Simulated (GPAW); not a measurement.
**Calculation of the molecule and its ions of SiNHClF2 (part 1 of 3)**

SiNHClF2, multiplicity 2, SMILES [NH][Si](F)(F)Cl, computed with RPBE/dzp, UKS, scalar-relativistic datasets (GPAW 26.7.0).

The geometry comes from this level: PBE0-D4/def2-TZVP.

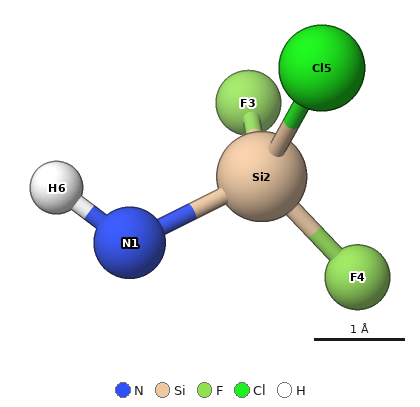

The input geometry (ball-and-stick view, seen at a tilt; atoms are numbered from 1 in the order of the input).

## Input file (run_ipea.py)
```python
from ase import Atoms
from gpaw import GPAW

mol = Atoms(['N', 'Si', 'F', 'F', 'Cl', 'H'],
    positions=[[  0.109700,   0.566300,   1.248600],
               [  0.180200,  -0.228500,  -0.277000],
               [ -0.800000,  -1.460700,  -0.382700],
               [  1.631800,  -0.788700,  -0.495900],
               [ -0.242400,   1.107700,  -1.728900],
               [ -0.837300,   0.739800,   1.589700]])
mol.center(vacuum=4.5)

energies = {}
for name, charge, unpaired in [('neutral', 0, 1), ('oxidised', 1, 0)]:
    mol.set_initial_magnetic_moments([unpaired / len(mol)] * len(mol))
    dft = GPAW(mode='lcao',
               basis='dzp',
               h=0.22,
               xc='RPBE',
               charge=charge,
               occupations={'name': 'fermi-dirac', 'width': 0.01, 'fixmagmom': unpaired > 0},
               maxiter=100,
               symmetry='off',
               txt='-')
    mol.calc = dft
    energies[name] = mol.get_potential_energy()
    print(f'{name:10} {energies[name]:12.5f} eV')

ip = energies['oxidised'] - energies['neutral']
print(f'Vertical IP = {ip:.3f} eV')
```

Run as:
```bash
python run_ipea.py
```

## Log
```
__  _  _
 | _ |_)|_||  |
 |__||  | ||/\| - 26.7.0

units:  Angstrom and eV
cores:  1
OpenMP: False

Versions:
  Python: 3.12.14
  ASE:    3.29.0
  Numpy:  2.5.5
  Scipy:  1.18.1
  Libxc:  7.0.0

Input parameters:
  mode=LCAO(),
  basis={'default': 'dzp'},
  charge=0.0,
  h=0.22,
  maxiter=100,
  occupations=Occupations(name='fermi-dirac', width=0.01, fixmagmom=True),
  symmetry=Symmetry(point_group=False, time_reversal=False),
  xc=XC(name='RPBE')
        .---------------------------.
       /|                           |
      / |                           |
     /  |                           |
    /   |                           |
   /    |                           |
  /     |                           |
 *      |                           |
 |      |       H                   |
 |      |         N                 |
 |      |                           |
 |      |         Si                |
 |      |      F  Cl F              |
 |      |                           |
 |      |                           |
 |      .---------------------------.
 |     /                           /
 |    /                           /
 |   /                           /
 |  /                           /
 | /                           /
 |/                           /
 *---------------------------*

Atoms  # Å, Bohr magnetons
|   | symbol |        x |        y |        z |    initial magnetic moments |
|---|--------|----------|----------|----------|-----------------------------|
| 0 |      N | 5.447000 | 6.527000 | 7.477500 | ( 0.0000,  0.0000,  0.1667) |
| 1 |     Si | 5.517500 | 5.732200 | 5.951900 | ( 0.0000,  0.0000,  0.1667) |
| 2 |      F | 4.537300 | 4.500000 | 5.846200 | ( 0.0000,  0.0000,  0.1667) |
| 3 |      F | 6.969100 | 5.172000 | 5.733000 | ( 0.0000,  0.0000,  0.1667) |
| 4 |     Cl | 5.094900 | 7.068400 | 4.500000 | ( 0.0000,  0.0000,  0.1667) |
| 5 |      H | 4.500000 | 6.700500 | 7.818600 | ( 0.0000,  0.0000,  0.1667) |

Unit cell  # Å
| periodic |         x |         y |         z |   lengths |    angles |
|----------|-----------|-----------|-----------|-----------|-----------|
|       no | 11.469100 |  0.000000 |  0.000000 | 11.469100 | 90.000000 |
|       no |  0.000000 | 11.568400 |  0.000000 | 11.568400 | 90.000000 |
|       no |  0.000000 |  0.000000 | 12.318600 | 12.318600 | 90.000000 |

Number of symmetries: 1
Symmetry operations  # r_c * U_cc + t_c -> r_c
|   | kind |            matrix            |
|---|------|------------------------------|
| 0 |  E   |  1, 0, 0,  0, 1, 0,  0, 0, 1 |

BZ-sampling:
  Number of BZ points: 1
  Number of IBZ points: 1

  Monkhorst-Pack size: [1, 1, 1]
  Monkhorst-Pack shift: [0, 0, 0]

K-points  # in reciprocal-cell coordinates
|   |                                coordinates |     weight |
|---|--------------------------------------------|------------|
| 0 | (  0.00000000,   0.00000000,   0.00000000) | 1.00000000 |

basis functions: 70
Spin-components: 2 (collinear spins)
Bands:           21
Projectors:      28
Spin-degeneracy: 1
Datatype:        <class 'float'>

  Storage: CPU
  Wave functions: 23_520 bytes (23_520 per core)

Parallelization:
  kpt:    1
  domain: 1
  band:   1

Density:
  Valence electrons: 31.0
  Components: 2
  Grid points: [52 52 56]
  Charge: 0.0  # |e|

Potential:
  Grid points: [52 52 56]

species:
  N:
    name:    Nitrogen
    Z:       7.0
    valence: 5
    core:    2
    charge:  0.0  # [|e|]
    file:    N.RPBE.gz
    compensation charges:
      type: gauss
      rc: 0.18  # [Å]
      lmax: 2
    cutoffs:
      filter: 1.11  # [Å]
      core: 0.96  # [Å]
    projectors
    | kind |    occ | energy [eV] | rcut [Å] |
    |------|--------|-------------|----------|
    |   2s |  2.000 |     -18.658 |    0.603 |
    |   2p |  3.000 |      -7.050 |    0.529 |
    |    s |        |       8.553 |    0.603 |
    |    p |        |      20.161 |    0.529 |
    |    d |        |       0.000 |    0.577 |

    LCAO basis set for N:
      Name: dzp
      File: N.dzp.basis.gz
      Number of radial functions: 5
      Number of spherical harmonics: 13
        l=0, rc=4.8594 Bohr: 2s-sz confined orbital
        l=1, rc=6.0625 Bohr: 2p-sz confined orbital
        l=0, rc=2.6094 Bohr: 2s-dz split-valence wave
        l=1, rc=3.2656 Bohr: 2p-dz split-valence wave
        l=2, rc=6.0625 Bohr: d-type Gaussian polarization
      Number of RI-basis functions 0

  Si:
    name:    Silicon
    Z:       14.0
    valence: 4
    core:    10
    charge:  0.0  # [|e|]
    file:    Si.RPBE.gz
    compensation charges:
      type: gauss
      rc: 0.33  # [Å]
      lmax: 2
    cutoffs:
      filter: 1.86  # [Å]
      core: 2.06  # [Å]
    projectors
    | kind |    occ | energy [eV] | rcut [Å] |
    |------|--------|-------------|----------|
    |   3s |  2.000 |     -10.793 |    1.058 |
    |   3p |  2.000 |      -4.075 |    1.058 |
    |    s |        |      16.418 |    1.058 |
    |    p |        |      23.136 |    1.058 |
    |    d |        |       0.000 |    1.058 |

    LCAO basis set for Si:
      Name: dzp
      File: Si.dzp.basis.gz
      Number of radial functions: 5
      Number of spherical harmonics: 13
        l=0, rc=6.8594 Bohr: 3s-sz confined orbital
        l=1, rc=9.0625 Bohr: 3p-sz confined orbital
        l=0, rc=3.8906 Bohr: 3s-dz split-valence wave
        l=1, rc=5.2344 Bohr: 3p-dz split-valence wave
        l=2, rc=9.0625 Bohr: d-type Gaussian polarization
      Number of RI-basis functions 0

  F:
    name:    Fluorine
    Z:       9.0
    valence: 7
    core:    2
    charge:  0.0  # [|e|]
    file:    F.RPBE.gz
    compensation charges:
      type: gauss
      rc: 0.20  # [Å]
      lmax: 2
    cutoffs:
      filter: 1.14  # [Å]
      core: 0.74  # [Å]
    projectors
    | kind |    occ | energy [eV] | rcut [Å] |
    |------|--------|-------------|----------|
    |   2s |  2.000 |     -29.979 |    0.635 |
    |   2p |  5.000 |     -11.057 |    0.635 |
    |    s |        |      -2.768 |    0.635 |
    |    p |        |      16.154 |    0.635 |
    |    d |        |       0.000 |    0.635 |

    LCAO basis set for F:
      Name: dzp
      File: F.dzp.basis.gz
      Number of radial functions: 5
      Number of spherical harmonics: 13
        l=0, rc=3.8594 Bohr: 2s-sz confined orbital
        l=1, rc=4.8750 Bohr: 2p-sz confined orbital
        l=0, rc=2.0156 Bohr: 2s-dz split-valence wave
        l=1, rc=2.6094 Bohr: 2p-dz split-valence wave
        l=2, rc=4.8750 Bohr: d-type Gaussian polarization
      Number of RI-basis functions 0

  Cl:
    name:    Chlorine
    Z:       17.0
    valence: 7
    core:    10
    charge:  0.0  # [|e|]
    file:    Cl.RPBE.gz
    compensation charges:
      type: gauss
      rc: 0.25  # [Å]
      lmax: 2
    cutoffs:
      filter: 1.40  # [Å]
      core: 1.49  # [Å]
    projectors
    | kind |    occ | energy [eV] | rcut [Å] |
    |------|--------|-------------|----------|
    |   3s |  2.000 |     -20.687 |    0.794 |
    |   3p |  5.000 |      -8.572 |    0.794 |
    |    s |        |       6.524 |    0.794 |
    |    p |        |      18.639 |    0.794 |
    |    d |        |       0.000 |    0.794 |

    LCAO basis set for Cl:
      Name: dzp
      File: Cl.dzp.basis.gz
      Number of radial functions: 5
      Number of spherical harmonics: 13
        l=0, rc=5.1719 Bohr: 3s-sz confined orbital
        l=1, rc=6.2656 Bohr: 3p-sz confined orbital
        l=0, rc=2.8281 Bohr: 3s-dz split-valence wave
        l=1, rc=3.5156 Bohr: 3p-dz split-valence wave
        l=2, rc=6.2656 Bohr: d-type Gaussian polarization
      Number of RI-basis functions 0

  H:
    name:    Hydrogen
    Z:       1.0
    valence: 1
    core:    0
    charge:  0.0  # [|e|]
    file:    H.RPBE.gz
    compensation charges:
      type: gauss
      rc: 0.15  # [Å]
      lmax: 2
    cutoffs:
      filter: 0.85  # [Å]
      core: 0.53  # [Å]
    projectors
    | kind |    occ | energy [eV] | rcut [Å] |
    |------|--------|-------------|----------|
    |   1s |  1.000 |      -6.572 |    0.476 |
    |    s |        |      20.639 |    0.476 |
    |    p |        |       0.000 |    0.476 |

    LCAO basis set for H:
      Name: dzp
      File: H.dzp.basis.gz
      Number of radial functions: 3
      Number of spherical harmonics: 5
        l=0, rc=6.4219 Bohr: 1s-sz confined orbital
        l=0, rc=3.6094 Bohr: 1s-dz split-valence wave
        l=1, rc=6.4219 Bohr: p-type Gaussian polarization
      Number of RI-basis functions 0

Reference energy: -27377.774061  # eV

eigensolver:
  <gpaw.new.lcao.eigensolver.LCAOEigensolver object at 0x7f082a60ee40>
density mixing:
  MSR1-Mixer
  Pratt-step length: 0.05
  Maximum mixing coefficient: 0.75
  Old densities: 10
  SVD Regularization: 0.005
  Good broyden scale: 1.0
  Trust region scale: 1.0
  Backstep threshold: 4.0
  History deletion threshold: 6.0
  Fourier metric: weight=20.0, sigma=0.015

occupation numbers:
  Fixed magnetic moment: 1.000
  Fermi-Dirac:
    width: 0.0100  # eV

FastPoissonSolver using
    Stencil: 6*3+1=19 point O(h^6) finite-difference Laplacian
    FFT axes: []
    FST axes: [np.int64(0), np.int64(1), np.int64(2)]

xc functional:
  name: RPBE with 2 nearest neighbor stencil
interpolation: tri-quintic # 5. degree polynomial

        .---------------------------.
       /|                           |
      / |                           |
     /  |                           |
    /   |                           |
   /    |                           |
  /     |                           |
 *      |                           |
 |      |       H                   |
 |      |         N                 |
 |      |                           |
 |      |         Si                |
 |      |      F  Cl F              |
 |      |                           |
 |      |                           |
 |      .---------------------------.
 |     /                           /
 |    /                           /
 |   /                           /
 |  /                           /
 | /                           /
 |/                           /
 *---------------------------*

Atoms  # Å, Bohr magnetons
|   | symbol |        x |        y |        z |    initial magnetic moments |
|---|--------|----------|----------|----------|-----------------------------|
| 0 |      N | 5.447000 | 6.527000 | 7.477500 | ( 0.0000,  0.0000,  0.1667) |
| 1 |     Si | 5.517500 | 5.732200 | 5.951900 | ( 0.0000,  0.0000,  0.1667) |
| 2 |      F | 4.537300 | 4.500000 | 5.846200 | ( 0.0000,  0.0000,  0.1667) |
| 3 |      F | 6.969100 | 5.172000 | 5.733000 | ( 0.0000,  0.0000,  0.1667) |
| 4 |     Cl | 5.094900 | 7.068400 | 4.500000 | ( 0.0000,  0.0000,  0.1667) |
| 5 |      H | 4.500000 | 6.700500 | 7.818600 | ( 0.0000,  0.0000,  0.1667) |

Unit cell  # Å
| periodic |         x |         y |         z |   lengths |    angles |
|----------|-----------|-----------|-----------|-----------|-----------|
|       no | 11.469100 |  0.000000 |  0.000000 | 11.469100 | 90.000000 |
|       no |  0.000000 | 11.568400 |  0.000000 | 11.568400 | 90.000000 |
|       no |  0.000000 |  0.000000 | 12.318600 | 12.318600 | 90.000000 |

Number of symmetries: 1
Symmetry operations  # r_c * U_cc + t_c -> r_c
|   | kind |            matrix            |
|---|------|------------------------------|
| 0 |  E   |  1, 0, 0,  0, 1, 0,  0, 0, 1 |

BZ-sampling:
  Number of BZ points: 1
  Number of IBZ points: 1

  Monkhorst-Pack size: [1, 1, 1]
  Monkhorst-Pack shift: [0, 0, 0]

K-points  # in reciprocal-cell coordinates
|   |                                coordinates |     weight |
|---|--------------------------------------------|------------|
| 0 | (  0.00000000,   0.00000000,   0.00000000) | 1.00000000 |

basis functions: 70
Spin-components: 2 (collinear spins)
Bands:           21
Projectors:      28
Spin-degeneracy: 1
Datatype:        <class 'float'>

  Storage: CPU
  Wave functions: 23_520 bytes (23_520 per core)

Parallelization:
  kpt:    1
  domain: 1
  band:   1

Density:
  Valence electrons: 31.0
  Components: 2
  Grid points: [52 52 56]
  Charge: 0.0  # |e|

Potential:
  Grid points: [52 52 56]

species:
  N:
    name:    Nitrogen
    Z:       7.0
    valence: 5
    core:    2
    charge:  0.0  # [|e|]
    file:    N.RPBE.gz
    compensation charges:
      type: gauss
      rc: 0.18  # [Å]
      lmax: 2
    cutoffs:
      filter: 1.11  # [Å]
      core: 0.96  # [Å]
    projectors
    | kind |    occ | energy [eV] | rcut [Å] |
    |------|--------|-------------|----------|
    |   2s |  2.000 |     -18.658 |    0.603 |
    |   2p |  3.000 |      -7.050 |    0.529 |
    |    s |        |       8.553 |    0.603 |
    |    p |        |      20.161 |    0.529 |
    |    d |        |       0.000 |    0.577 |
```

Run time: the GPAW run behind this (6 atoms in its input) took 1.9 min (wall time) on one thread of AMD EPYC (Zen 3). The host was shared with other jobs.
